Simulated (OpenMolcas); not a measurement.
## Property calculation of AlH4 (charge −1) (part 1 of 3)

- system: AlH4, charge −1, SMILES [AlH4-]
- method: HF/aug-cc-pVTZ, RHF (OpenMolcas 26.06)

The geometry comes from this level: GFN2-xTB.

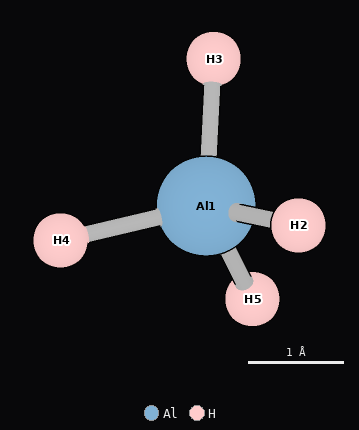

*The structure as given in the input (ball-and-stick view, seen at a tilt; atoms are numbered from 1 in the order of the input). Sticks mark near contacts.*

### Key numbers

| quantity | value |
| --- | --- |
| outcome | converged |
| total energy | −244.248259 hartree |
| basis functions | 142 |
| HOMO | −5.39 eV |
| LUMO | 3.17 eV |
| hardware | 1 thread of Arm Neoverse V2, 24 GiB of memory available, shared host |
| wall time | 20 s |
| peak memory | 0.2 GiB |

### Notes

Settings chosen away from the usual ones: guess set to core (from default); mem set to 800 (from default).

### The input
```
>>> EXPORT MOLCAS_PRINT=2
&GATEWAY
COORD
5
angstrom
Al      -0.000020       0.000060      -0.001080
H        1.443510      -0.504270       0.556410
H       -1.182970      -0.604500       0.939130
H       -0.203840      -0.517130      -1.530710
H       -0.056670       1.625850       0.036250
BASIS=aug-cc-pVTZ
GROUP=NoSym
&SEWARD
HIGH
&SCF
CHARGE=-1
ITERATIONS=92
CORE
PRORBITALS=1 2
&LOCALISATION
CHOLESKY
```

Command:
```bash
export MOLCAS_MEM=800
pymolcas job.input > job.log
```

### The program's output
```
--- Start Module: gateway ---

                                              &GATEWAY

                       available to each process: 800 MB of memory, 1 thread

++    Symmetry information:
      ---------------------

                    Character Table for C1

                             E
                    a        1  x, y, xy, Rz, z, xz, Ry, yz, Rx, I
--

++    Basis set information:
      ----------------------

      Basis set label: AL.AUG-CC-PVTZ.........

      Electronic valence basis set:
      ------------------
      Associated Effective Charge  13.000000 au
      Associated Actual Charge     13.000000 au
      Nuclear Model: Point charge

      Shell  nPrim  nBasis  Cartesian Spherical Contaminant
         s      16       6        X
         p      10       5        X
         d       3       3                 X
         f       2       2                 X

      Basis set label: H.AUG-CC-PVTZ.........

      Electronic valence basis set:
      ------------------
      Associated Effective Charge   1.000000 au
      Associated Actual Charge      1.000000 au
      Nuclear Model: Point charge

      Shell  nPrim  nBasis  Cartesian Spherical Contaminant
         s       6       4        X
         p       3       3        X
         d       2       2                 X
--

++    Molecular structure info:
      -------------------------

                    ************************************************
                    **** Cartesian Coordinates / bohr, angstrom ****
                    ************************************************

     Center  Label                x              y              z                     x              y              z
        1      AL1             -0.000038       0.000113      -0.002041             -0.000020       0.000060      -0.001080
        2      H2               2.727839      -0.952932       1.051463              1.443510      -0.504270       0.556410
        3      H3              -2.235489      -1.142339       1.774698             -1.182970      -0.604500       0.939130
        4      H4              -0.385202      -0.977234      -2.892623             -0.203840      -0.517130      -1.530710
        5      H5              -0.107091       3.072411       0.068503             -0.056670       1.625850       0.036250

                    ***************************************
                    *    InterNuclear Distances / bohr    *
                    ***************************************

               1 AL1           2 H2            3 H3            4 H4            5 H5
    1 AL1      0.000000
    2 H2       3.075626        0.000000
    3 H3       3.075589        5.019320        0.000000
    4 H4       3.075552        5.024681        5.023416        0.000000
    5 H5       3.074972        5.020600        5.020489        5.024464        0.000000

                    *******************************************
                    *    InterNuclear Distances / angstrom    *
                    *******************************************

               1 AL1           2 H2            3 H3            4 H4            5 H5
    1 AL1      0.000000
    2 H2       1.627551        0.000000
    3 H3       1.627531        2.656110        0.000000
    4 H4       1.627512        2.658947        2.658277        0.000000
    5 H5       1.627205        2.656787        2.656728        2.658832        0.000000
--

            Nuclear Potential Energy             18.10288435 au

--- Stop Module: gateway /rc=_RC_ALL_IS_WELL_ ---

--- Start Module: seward ---

                                              &SEWARD

                       available to each process: 800 MB of memory, 1 thread

               SEWARD will generate:
                  Multipole Moment integrals up to order  2
                  Kinetic Energy integrals
                  Nuclear Attraction integrals (point charge)
                  One-Electron Hamiltonian integrals
                  Velocity integrals
                  Orbital angular momentum around ( -0.0000   0.0001  -0.0017 )
                  Velocity quadrupole around ( -0.0000   0.0001  -0.0017 )
                  Cholesky decomposed two-electron repulsion integrals
                   - CD Threshold:   1.00E-08

                   Integrals are discarded if absolute value <: 1.00E-40
                   Integral cutoff threshold is set to       <: 1.00E-40

            Nuclear Potential Energy             18.10288435 au

      Basis set specifications :
      Symmetry species         a
      Basis functions          142

--- Stop Module: seward /rc=_RC_ALL_IS_WELL_ ---
--- Module seward spent 8 seconds ---

--- Start Module: scf ---

                                                &SCF

                       available to each process: 800 MB of memory, 1 thread

++    Input section:
      --------------

      Header of the integral files:

      Cartesian coordinates in angstrom:
      -----------------------------------------------------
      No.  Label        X            Y            Z
      -----------------------------------------------------
       1   AL1       -0.00002000   0.00006000  -0.00108000
       2   H2         1.44351000  -0.50427000   0.55641000
       3   H3        -1.18297000  -0.60450000   0.93913000
       4   H4        -0.20384000  -0.51713000  -1.53071000
       5   H5        -0.05667000   1.62585000   0.03625000
      -----------------------------------------------------
      Nuclear repulsion energy =   18.10288435
--

++    Orbital specifications:
      -----------------------

      Symmetry species               1
                                     a
      Frozen orbitals                0
      Aufbau                         9
      Start temperature = 0.500
      End temperature   = 0.010
      Temperature Factor= 0.460
      Deleted orbitals               0
      Total number of orbitals     142
      Number of basis functions    142
--

      Molecular charge                          -1.000

++    Optimization specifications:
      ----------------------------

      SCF Algorithm: LK-Cholesky
      LK screening threshold:                     4.50E-02
      Local-Exchange (LK) algorithm.
       - the density matrix is decomposed
      The actual AO density is used
      Number of density matrices in core                 5
      Maximum number of NDDO SCF iterations             92
      Maximum number of HF SCF iterations               92
      Threshold for SCF energy change             1.00E-09
      Threshold for density matrix                1.00E-04
      Threshold for Fock matrix                   1.50E-04
      Threshold for linear dependence             1.00E-09
      Threshold at which DIIS is turned on        1.50E-01
      Maximum depth in the DIIS procedure                5
      Maximum depth in the BFGS Hessian update          30
      Threshold at which QNR/C2DIIS is turned on  7.50E-02
      Threshold for Norm(delta) (QNR/C2DIIS)      1.00E-03
      All orbitals punched on: SCFORB
--

      Starting vectors from core diagonalization

++ Convergence information
                                   SCF        iterations: Energy and convergence statistics

Iter     Tot. SCF        One-elec.       Two-elec.     Energy      Max Dij or  Max Fij      DNorm      TNorm      AccCon     Time
         Energy          Energy          Energy        Change      Delta Norm                                                in Sec.
   1  -219.142722230  -421.739309909   184.493703325   0.00E+00    1.74E-01*   1.80E+00*    3.26E+02   1.19E+02   None         2.
   2  -179.768943191  -229.090594559    31.218767014   3.94E+01*   1.84E-01*   5.93E-01*    2.42E+03   5.65E+01   EDIIS        2.
   3  -242.313275565  -365.454286800   105.038126881  -6.25E+01*   3.26E-01*   3.37E-01*    3.44E+02   9.66E+01   EDIIS        1.
   4  -244.096322701  -383.385264266   121.186057211  -1.78E+00*   1.61E-01*   1.82E-01*    8.37E+00   1.04E+02   EDIIS        1.
   5  -244.235034909  -378.827541468   116.489622206  -1.39E-01*   1.45E-02*   5.69E-02*    6.56E+00   1.03E+02   EDIIS        1.
   6  -244.248045843  -379.593777071   117.242846874  -1.30E-02*   6.98E-03*   9.17E-03*    6.50E+00   1.03E+02   EDIIS        0.
   7  -244.248247394  -379.397173069   117.046041321  -2.02E-04*   8.37E-04*   1.99E-03*    6.47E+00   1.03E+02   EDIIS        0.

       Fermi aufbau procedure completed!
      nOcc=    9

   8  -244.248257895  -379.430359611   117.079217362  -1.05E-05*   4.56E-04*   4.14E-04*    6.48E+00   1.03E+02   c2DIIS       0.
   9  -244.248258537  -379.422684836   117.071541945  -6.42E-07*   1.88E-04    3.44E-05     6.48E+00   1.03E+02   QNRc2DIIS    0.
  10  -244.248258584  -379.422375874   117.071232935  -4.75E-08*   8.99E-05    1.05E-05     6.48E+00   1.03E+02   QNRc2DIIS    0.
  11  -244.248258590  -379.422171643   117.071028699  -5.32E-09*   4.10E-06    1.13E-06     6.48E+00   1.03E+02   QNRc2DIIS    0.
  12  -244.248258590  -379.422198141   117.071055198  -1.50E-11    3.55E-07    6.49E-07     6.48E+00   1.03E+02   QNRc2DIIS    0.

       Convergence after  12 Iterations
--

 *****************************************************************************************************************************
 *                                             SCF/KS-DFT Program, Final results                                             *
 *                                                       Final Results                                                       *
 *****************************************************************************************************************************

::    Total SCF energy                               -244.2482585896
      One-electron energy                            -379.4221981415
      Two-electron energy                             117.0710551978
      Nuclear repulsion energy                         18.1028843541
      Kinetic energy (interpolated)                   244.3233437934
      Virial theorem                                    0.9996926810
      Total spin, S(S+1)                                0.0000000000
      Total spin, S                                     0.0000000000
      Max non-diagonal density matrix element           0.0000001819
      Max non-diagonal Fock matrix element              0.0000000986

      All orbitals with orbital energies smaller than  E(LUMO)+0.5 are printed

++    Molecular orbitals:
      -------------------

      Title: SCF orbitals

      Molecular orbitals for symmetry species 1: a

      Basis set list:
        1 AL1    1s                 30 AL1    *d0                59 H2     *py                88 H3     *d2-              117 H4     *d1+
        2 AL1    2s                 31 AL1    *d1+               60 H2     *py                89 H3     *d1-              118 H4     *d2+
        3 AL1    3s                 32 AL1    *d1+               61 H2     *pz                90 H3     *d1-              119 H4     *d2+
        4 AL1    *s                 33 AL1    *d1+               62 H2     *pz                91 H3     *d0               120 H5     1s
        5 AL1    *s                 34 AL1    *d2+               63 H2     *pz                92 H3     *d0               121 H5     *s
        6 AL1    *s                 35 AL1    *d2+               64 H2     *d2-               93 H3     *d1+              122 H5     *s
        7 AL1    2px                36 AL1    *d2+               65 H2     *d2-               94 H3     *d1+              123 H5     *s
        8 AL1    3px                37 AL1    *f3-               66 H2     *d1-               95 H3     *d2+              124 H5     *px
        9 AL1    *px                38 AL1    *f3-               67 H2     *d1-               96 H3     *d2+              125 H5     *px
       10 AL1    *px                39 AL1    *f2-               68 H2     *d0                97 H4     1s                126 H5     *px
       11 AL1    *px                40 AL1    *f2-               69 H2     *d0                98 H4     *s                127 H5     *py
       12 AL1    2py                41 AL1    *f1-               70 H2     *d1+               99 H4     *s                128 H5     *py
       13 AL1    3py                42 AL1    *f1-               71 H2     *d1+              100 H4     *s                129 H5     *py
       14 AL1    *py                43 AL1    *f0                72 H2     *d2+              101 H4     *px               130 H5     *pz
       15 AL1    *py                44 AL1    *f0                73 H2     *d2+              102 H4     *px               131 H5     *pz
       16 AL1    *py                45 AL1    *f1+               74 H3     1s                103 H4     *px               132 H5     *pz
       17 AL1    2pz                46 AL1    *f1+               75 H3     *s                104 H4     *py               133 H5     *d2-
       18 AL1    3pz                47 AL1    *f2+               76 H3     *s                105 H4     *py               134 H5     *d2-
       19 AL1    *pz                48 AL1    *f2+               77 H3     *s                106 H4     *py               135 H5     *d1-
       20 AL1    *pz                49 AL1    *f3+               78 H3     *px               107 H4     *pz               136 H5     *d1-
       21 AL1    *pz                50 AL1    *f3+               79 H3     *px               108 H4     *pz               137 H5     *d0
       22 AL1    *d2-               51 H2     1s                 80 H3     *px               109 H4     *pz               138 H5     *d0
       23 AL1    *d2-               52 H2     *s                 81 H3     *py               110 H4     *d2-              139 H5     *d1+
       24 AL1    *d2-               53 H2     *s                 82 H3     *py               111 H4     *d2-              140 H5     *d1+
       25 AL1    *d1-               54 H2     *s                 83 H3     *py               112 H4     *d1-              141 H5     *d2+
       26 AL1    *d1-               55 H2     *px                84 H3     *pz               113 H4     *d1-              142 H5     *d2+
       27 AL1    *d1-               56 H2     *px                85 H3     *pz               114 H4     *d0
       28 AL1    *d0                57 H2     *px                86 H3     *pz               115 H4     *d0
       29 AL1    *d0                58 H2     *py                87 H3     *d2-              116 H4     *d1+

  Index Energy  Occupation Coefficients ...

    1  -58.2156    2.0000          1 AL1    1s     ( 1.000),

    2   -4.6314    2.0000          2 AL1    2s     ( 0.992),

    3   -2.9460    2.0000          7 AL1    2px    ( 0.934),

    4   -2.9460    2.0000         12 AL1    2py    ( 0.949),

    5   -2.9460    2.0000         17 AL1    2pz    ( 0.938),

    6   -0.3599    2.0000          3 AL1    3s     ( 0.623),    51 H2     1s     ( 0.317),    74 H3     1s     ( 0.317),    97 H4     1s     ( 0.317),
                                 120 H5     1s     ( 0.317),

    7   -0.1985    2.0000         18 AL1    3pz    ( 0.476),    97 H4     1s     (-0.673),

    8   -0.1983    2.0000         13 AL1    3py    ( 0.484),    51 H2     1s     (-0.396),   120 H5     1s     ( 0.604),

    9   -0.1982    2.0000          8 AL1    3px    ( 0.526),    51 H2     1s     ( 0.509),    74 H3     1s     (-0.596),

   10    0.1166    0.0000         21 AL1    *pz    ( 2.787),   100 H4     *s     ( 5.224),

   11    0.1166    0.0000         16 AL1    *py    (-2.899),    77 H3     *s     (-2.843),   123 H5     *s     ( 4.896),

   12    0.1166    0.0000         11 AL1    *px    ( 2.992),    54 H2     *s     (-4.177),    77 H3     *s     ( 4.356),

   13    0.1599    0.0000          5 AL1    *s     (-7.779),

   14    0.2012    0.0000         54 H2     *s     (-5.490),    77 H3     *s     ( 4.798),   123 H5     *s     ( 3.102),

   15    0.2012    0.0000         77 H3     *s     (-5.160),   123 H5     *s     ( 6.485),

   16    0.2012    0.0000         54 H2     *s     (-4.595),   100 H4     *s     ( 6.819),

   17    0.2126    0.0000          6 AL1    *s     (-48.50),

   18    0.2359    0.0000         24 AL1    *d2-   ( 0.677),    27 AL1    *d1-   ( 1.011),    30 AL1    *d0    (-0.683),   106 H4     *py    ( 0.518),

   19    0.2359    0.0000         24 AL1    *d2-   ( 0.986),    27 AL1    *d1-   (-0.617),    33 AL1    *d1+   ( 0.862),    63 H2     *pz    (-0.502),
                                  83 H3     *py    ( 0.563),   103 H4     *px    ( 0.553),   126 H5     *px    (-0.512),

   20    0.2379    0.0000         54 H2     *s     (-2.960),    77 H3     *s     ( 4.397),

   21    0.2379    0.0000         36 AL1    *d2+   ( 2.103),    54 H2     *s     (-3.488),   123 H5     *s     ( 3.991),

   22    0.2379    0.0000        100 H4     *s     ( 4.746),

   23    0.3526    0.0000          5 AL1    *s     (-16.42),

   24    0.3833    0.0000         10 AL1    *px    ( 4.985),    53 H2     *s     (-4.113),    54 H2     *s     (-4.139),    76 H3     *s     ( 4.776),
                                  77 H3     *s     ( 4.810),

   25    0.3834    0.0000         15 AL1    *py    (-4.728),    53 H2     *s     (-3.021),    54 H2     *s     (-3.042),   122 H5     *s     ( 4.999),
                                 123 H5     *s     ( 5.033),

   26    0.3836    0.0000         20 AL1    *pz    ( 4.625),    99 H4     *s     ( 5.441),   100 H4     *s     ( 5.467),

   27    0.4283    0.0000         20 AL1    *pz    ( 3.308),    99 H4     *s     ( 3.797),   100 H4     *s     ( 4.400),   109 H4     *pz    ( 2.304),
                                 123 H5     *s     (-2.354),
```
